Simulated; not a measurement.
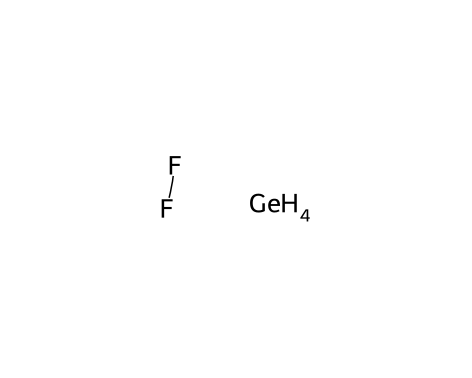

Structural formula above. The computed structure is the end point of a PBE-D4/def2-SVP optimisation. No frequency run is at hand to confirm it as a minimum.

Describe the 3D structure.

The species is F2GeH4. Its SMILES string is `FF.[GeH4]`. Judged by distances it falls into 2 fragments: F2, GeH4. Coordination: 1 Ge tetrahedral.

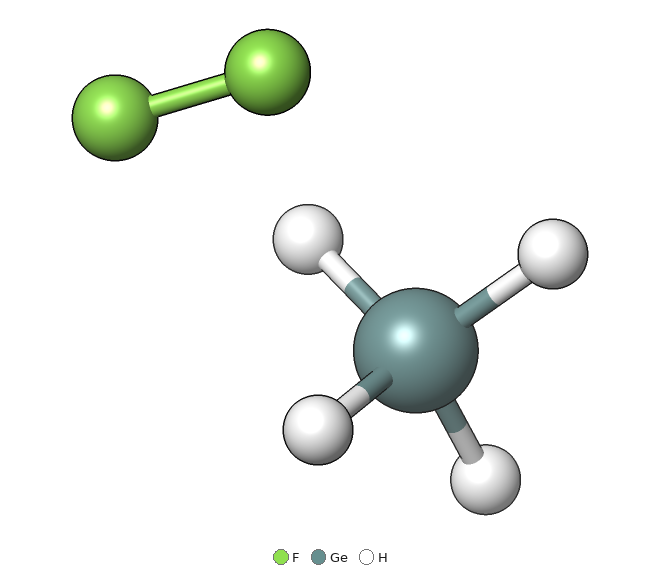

Timing: the calculation behind this (7 atoms in its input) took 8.5 s of wall time on 4 threads of Arm Neoverse N1. The host was shared, and the program was a development build.
